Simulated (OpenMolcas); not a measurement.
# triplet [SiH3]+, step by step

Wanted: the energy (UHF/3-21G), then a single-point energy (CASSCF(4,4)/3-21G), then the energy (CASPT2(4,4)/3-21G), then a single-point energy (SC-NEVPT2(4,4)/3-21G), then the energy (MRCI(4,4)/3-21G) of triplet [SiH3]+. 

The results are computed with OpenMolcas 26.06.

### 1 The molecule

The species is [SiH3]+ (4 atoms), meant as a triplet with charge +1. SMILES of the parent species: `[SiH3+]`. The shape is that of a PBE0-D4/def2-TZVP optimisation. That shape belongs to the parent species and isn't relaxed for this state.

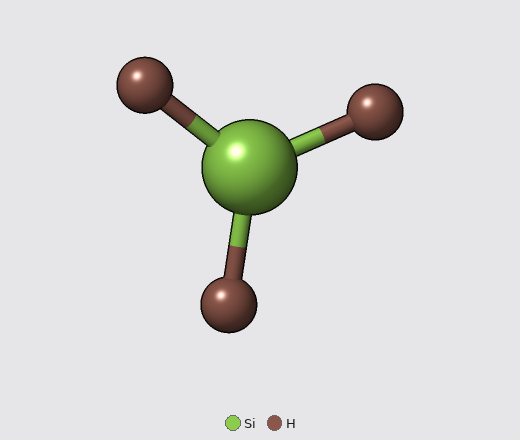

Viewed from a chosen angle; silicon green, hydrogen brown.

### 2 A single-point energy at UHF/3-21G (run 1)

File step1.inp:

```
* H3Si Hartree-Fock

&gateway
  baslib = $CurrDir
  coord
  4
  angstrom
  Si       0.000000       0.000000       0.000000
  H        0.686900       0.675400       1.113000
  H       -0.118400      -1.467200      -0.009900
  H       -0.568500       0.791700      -1.103100
  basis = 3-21G
  group = NoSym

&seward

&scf
  uhf
  charge = 1
  spin = 3
  scramble = 0.25
  prorbitals = 1 1
```

The basis set 3-21G is read from a file made from the Basis Set Exchange's data (not shown).

Started as:

```
$ export MOLCAS_MEM=1860
$ pymolcas step1.inp > step1.log
```

The log of the run:

```text
--- Start Module: gateway ---
[...]
--- Stop Module: gateway /rc=_RC_ALL_IS_WELL_ ---
--- Start Module: seward ---
[...]
      Basis functions           19
--- Stop Module: seward /rc=_RC_ALL_IS_WELL_ ---
--- Start Module: scf ---
[...]
       Convergence after  68 Iterations
[...]
::    Total SCF energy                               -288.6083406904
[...]
      Total spin, S                                     1.0200513440
[...]
      Total electronic charge=   16.000000
      Total            charge=    1.000000
[...]
      Dipole Moment (debye):
      Origin of the operator (angstrom)=   -0.0000   -0.0000    0.0000
                   X=  5.0522E-01               Y= -7.2132E-01               Z=  9.8268E-01           Total=  1.3196E+00
      Center of Charge (angstrom)
[...]
--- Stop Module: scf /rc=_RC_ALL_IS_WELL_ ---
[...]
```

It took 2.9 s on 1 thread of Intel Xeon Platinum 8488C (Sapphire Rapids), shared host; peak memory 0.37 GiB.

### 3 The energy at CASSCF(4,4)/3-21G (run 2)

File step2.input:

```
&GATEWAY
  BASLIB
  $CurrDir
  COORD
  4
  angstrom
  Si       0.000000       0.000000       0.000000
  H        0.686900       0.675400       1.113000
  H       -0.118400      -1.467200      -0.009900
  H       -0.568500       0.791700      -1.103100
  BASIS
  3-21G
  GROUP
  NoSym

&SEWARD

&RASSCF
  FILEORB
  $CurrDir/step1.UnaOrb
  SPIN
  3
  NACTEL
  4 0 0
  INACTIVE
  6
  RAS2
  4
  ORBLISTING
  Nothing
  ORBAPPEAR
  Compact
```

The basis set 3-21G is read from a file made from the Basis Set Exchange's data (not shown).

Started as:

```
$ export MOLCAS_MEM=1860
$ pymolcas step2.input > step2.log
```

The log of the run:

```text
--- Start Module: gateway ---
[...]
--- Stop Module: gateway /rc=_RC_ALL_IS_WELL_ ---
--- Start Module: seward ---
[...]
      Basis functions           19
--- Stop Module: seward /rc=_RC_ALL_IS_WELL_ ---
--- Start Module: rasscf ---
[...]
      Number of active orbitals                  4
[...]
      Spin quantum number                      1.0
[...]
      Active orbitals                            4
[...]
      Number of CSFs                            15
[...]
      Number of root(s) required                 1
[...]
      Convergence after 11 iterations
[...]
      printout of CI-coefficients larger than  0.05 for root  1
      energy=    -288.628425
      conf/sym  1111     Coeff  Weight
             1  2uu0  -0.97774 0.95597
             6  uduu  -0.14734 0.02171
             9  uudu  -0.11146 0.01242
            10  uuud   0.05082 0.00258
            15  0uu2   0.08554 0.00732
      Natural orbitals and occupation numbers for root  1
      sym 1:   1.948649   1.000000   1.000000   0.051350
      ************************************************************************************************************************
      *                                                    Final results                                                     *
[...]
::    RASSCF root number  1 Total energy:   -288.62842538
[...]
      Total electronic charge=   16.000000
      Total            charge=    1.000000
[...]
      Dipole Moment (debye):
      Origin of the operator (angstrom)=   -0.0000   -0.0000    0.0000
                   X=  4.9977E-01               Y= -7.0320E-01               Z=  9.7068E-01           Total=  1.2986E+00
      Center of Charge (angstrom)
[...]
--- Stop Module: rasscf /rc=_RC_ALL_IS_WELL_ ---
[...]
```

It took 1.9 s on 1 thread of Intel Xeon Platinum 8488C (Sapphire Rapids), shared host; peak memory 0.37 GiB.

### 4 A single-point energy at CASPT2(4,4)/3-21G (run 3)

File step3.inp:

```
>>> EXPORT MOLCAS_PRINT=2

&GATEWAY
 BasLib = $CurrDir
 Coord
 4
 angstrom
 Si       0.000000       0.000000       0.000000
 H        0.686900       0.675400       1.113000
 H       -0.118400      -1.467200      -0.009900
 H       -0.568500       0.791700      -1.103100
 Basis = 3-21G
 Group = NoSym

&SEWARD

&RASSCF
 FileOrb = $CurrDir/step2.RasOrb
 Spin = 3
 Nactel = 4 0 0
 Inactive = 6
 Ras2 = 4
 OrbListing = Nothing
 OrbAppear = Compact

&CASPT2
 Imaginary = 0.1
 Frozen = 5
```

The basis set 3-21G is read from a file made from the Basis Set Exchange's data (not shown).

Started as:

```
$ export MOLCAS_MEM=1860
$ pymolcas step3.inp > step3.log
```

The log of the run:

```text
--- Start Module: gateway ---
[...]
--- Stop Module: gateway /rc=_RC_ALL_IS_WELL_ ---
[...]
      Basis functions           19
[...]
--- Start Module: rasscf ---
[...]
      Number of active orbitals                  4
[...]
      Spin quantum number                      1.0
[...]
      Active orbitals                            4
[...]
      Number of CSFs                            15
[...]
      Number of root(s) required                 1
[...]
      Convergence after  4 iterations
[...]
      printout of CI-coefficients larger than  0.05 for root  1
      energy=    -288.628425
      conf/sym  1111     Coeff  Weight
             1  2uu0  -0.97774 0.95597
             6  uduu  -0.14734 0.02171
             9  uudu  -0.11146 0.01242
            10  uuud   0.05082 0.00258
            15  0uu2   0.08554 0.00732
      Natural orbitals and occupation numbers for root  1
      sym 1:   1.948650   1.000000   1.000000   0.051350
      ************************************************************************************************************************
      *                                                    Final results                                                     *
[...]
::    RASSCF root number  1 Total energy:   -288.62842538
[...]
      Total electronic charge=   16.000000
      Total            charge=    1.000000
[...]
      Dipole Moment (debye):
      Origin of the operator (angstrom)=   -0.0000   -0.0000    0.0000
                   X=  4.9990E-01               Y= -7.0284E-01               Z=  9.7086E-01           Total=  1.2986E+00
      Center of Charge (angstrom)
[...]
--- Stop Module: rasscf /rc=_RC_ALL_IS_WELL_ ---
[...]
      E2 (Variational):          -0.0314514545
      Total energy:            -288.6598768347
[...]
      Reference weight:           0.98330
[...]
::    CASPT2 Root  1     Total energy:   -288.65987683
[...]
```

Wall time 1.8 s (1 thread of Intel Xeon Platinum 8488C (Sapphire Rapids), shared host); peak memory 0.37 GiB.

### 5 A single-point energy at SC-NEVPT2(4,4)/3-21G (run 4)

File step4.input:

```
* H3Si NEVPT2

&gateway
 baslib=$CurrDir
 coord
 4
 angstrom
 Si       0.000000       0.000000       0.000000
 H        0.686900       0.675400       1.113000
 H       -0.118400      -1.467200      -0.009900
 H       -0.568500       0.791700      -1.103100
 basis=3-21G
 group=NoSym

&seward

&rasscf
 fileorb=$CurrDir/step2.RasOrb
 spin=3
 nactel=4 0 0
 inactive=6
 ras2=4
 orblisting=Nothing
 orbappear=Compact

&caspt2
 sc-nevpt2
 frozen=5
```

The basis set 3-21G is read from a file made from the Basis Set Exchange's data (not shown).

Started as:

```
$ export MOLCAS_MEM=1860
$ pymolcas step4.input > step4.log
```

The log of the run:

```text
--- Start Module: gateway ---
[...]
--- Stop Module: gateway /rc=_RC_ALL_IS_WELL_ ---
[...]
      Basis functions           19
[...]
--- Start Module: rasscf ---
[...]
      Number of active orbitals                  4
[...]
      Spin quantum number                      1.0
[...]
      Active orbitals                            4
[...]
      Number of CSFs                            15
[...]
      Number of root(s) required                 1
[...]
      Convergence after  4 iterations
[...]
      printout of CI-coefficients larger than  0.05 for root  1
      energy=    -288.628425
      conf/sym  1111     Coeff  Weight
             1  2uu0  -0.97774 0.95597
             6  uduu  -0.14734 0.02171
             9  uudu  -0.11146 0.01242
            10  uuud   0.05082 0.00258
            15  0uu2   0.08554 0.00732
      Natural orbitals and occupation numbers for root  1
      sym 1:   1.948650   1.000000   1.000000   0.051350
      ************************************************************************************************************************
      *                                                    Final results                                                     *
[...]
::    RASSCF root number  1 Total energy:   -288.62842538
[...]
      Total electronic charge=   16.000000
      Total            charge=    1.000000
[...]
      Dipole Moment (debye):
      Origin of the operator (angstrom)=   -0.0000   -0.0000    0.0000
                   X=  4.9990E-01               Y= -7.0284E-01               Z=  9.7086E-01           Total=  1.2986E+00
      Center of Charge (angstrom)
[...]
      E2 (Variational):          -0.0316091022
[...]
      E2 (Variational):          -0.0313497950
      Total energy:            -288.6597751751
[...]
      Reference weight:           0.98283
[...]
::    SC-NEVPT2 Root  1     Total energy:   -288.65977518
[...]
```

It took 1.8 s on 1 thread of Intel Xeon Platinum 8488C (Sapphire Rapids), shared host; peak memory 0.37 GiB.

### 6 The energy at MRCI(4,4)/3-21G (run 5)

File step5.input:

```
&GATEWAY
 BasLib=$CurrDir
 Coord
 4
 angstrom
 Si       0.000000       0.000000       0.000000
 H        0.686900       0.675400       1.113000
 H       -0.118400      -1.467200      -0.009900
 H       -0.568500       0.791700      -1.103100
 Basis=3-21G
 Group=NoSym

&SEWARD

&RASSCF
 FileOrb=$CurrDir/step2.RasOrb
 Spin=3
 Nactel=4 0 0
 Inactive=6
 Ras2=4
 OrbListing=Nothing
 OrbAppear=Compact

&MOTRA
 LumOrb
 Frozen=5

&GUGA
 Electrons=6
 Spin=3
 Inactive=1
 Active=4
 CIAll=1

&MRCI
 SDCI
```

The basis set 3-21G is read from a file made from the Basis Set Exchange's data (not shown).

Started as:

```
$ export MOLCAS_MEM=1860
$ pymolcas step5.input > step5.log
```

The log of the run:

```text
[...]
      Basis functions           19
[...]
      Number of active orbitals                  4
[...]
      Spin quantum number                      1.0
[...]
      Active orbitals                            4
[...]
      Number of CSFs                            15
[...]
      Number of root(s) required                 1
[...]
      Convergence after  4 iterations
[...]
      printout of CI-coefficients larger than  0.05 for root  1
      energy=    -288.628425
      conf/sym  1111     Coeff  Weight
             1  2uu0  -0.97774 0.95597
             6  uduu  -0.14734 0.02171
             9  uudu  -0.11146 0.01242
            10  uuud   0.05082 0.00258
            15  0uu2   0.08554 0.00732
      Natural orbitals and occupation numbers for root  1
      sym 1:   1.948650   1.000000   1.000000   0.051350
      ************************************************************************************************************************
      *                                                    Final results                                                     *
[...]
::    RASSCF root number  1 Total energy:   -288.62842538
[...]
      Dipole Moment (debye):
      Origin of the operator (angstrom)=   -0.0000   -0.0000    0.0000
                   X=  4.9990E-01               Y= -7.0284E-01               Z=  9.7086E-01           Total=  1.2986E+00
      Center of Charge (angstrom)
[...]
--- Start Module: guga ---
[...]
       (But an ACPF correction will be computed)
       USE THE DEFAULT ACPF G-VALUE GFAC=  0.33333333333333331
[...]
                      CI ENERGY:  -288.67413508
[...]
                ACPF CORRECTION:    -0.00133750
[...]
      Total electronic charge=   16.000000
      Total            charge=    1.000000
[...]
     ACPF CORRECTION:     -0.00133750
[...]
  CI State   1     Total energy:   -288.67413508     QDav:     -0.00203603     QACPF:     -0.00133750
[...]
```

Wall time 1.9 s (1 thread of Intel Xeon Platinum 8488C (Sapphire Rapids), shared host); peak memory 0.37 GiB.

### 7 What came out

| quantity | value |
| --- | --- |
| run 1, UHF/3-21G: total energy | -288.60834 Eh |
| run 1, UHF/3-21G: HOMO energy (highest over α and β) | -15.55 eV |
| run 1, UHF/3-21G: LUMO energy (lowest over α and β) | -11.63 eV |
| run 1, UHF/3-21G: ⟨S²⟩ | 2.061 |
| run 2, CASSCF(4,4)/3-21G: total energy | -288.62843 Eh |
| run 3, CASPT2(4,4)/3-21G: total energy | -288.65988 Eh |
| run 4, SC-NEVPT2(4,4)/3-21G: total energy | -288.65978 Eh |
| run 5, MRCI(4,4)/3-21G: total energy | -288.67414 Eh |
